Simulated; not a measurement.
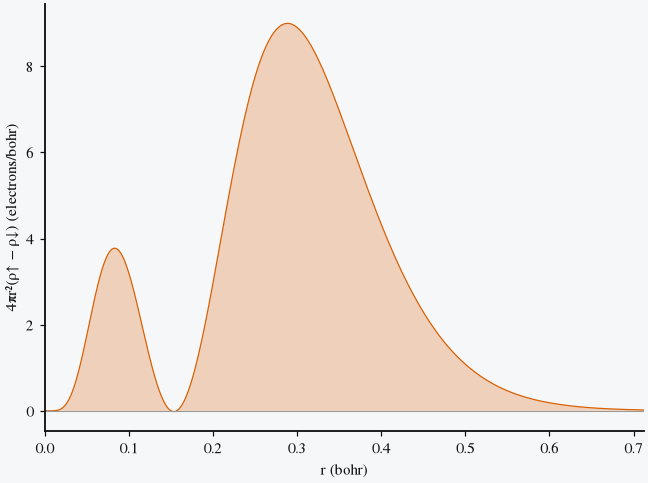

Pu⁵⁶⁺ (Z = 94, 38 electrons); electrons: [Kr] 4d2 (high spin). Method: scalar-relativistic Kohn-Sham, LDA (Slater exchange, Perdew-Wang correlation), spin-polarised, spherical densities, point nucleus; computed with the in-house radial solver.

```
Z 94
configuration [Kr] 4d2 5s0 5p0
relativity scalar-relativistic
functional lda,pw
spin polarised
nucleus point
c 137.035999084
```

The plot shows the radial spin density.

Question: Read the plot.

Answer: The curve integrates to 2 unpaired electrons, held by 4d (+2). Its largest value, 9.00 electrons/bohr, lies near r = 0.29 bohr. Regions of the opposite sign are negligible.

Time and hardware: the run behind this took 0.24 s on one thread (processor not recorded).
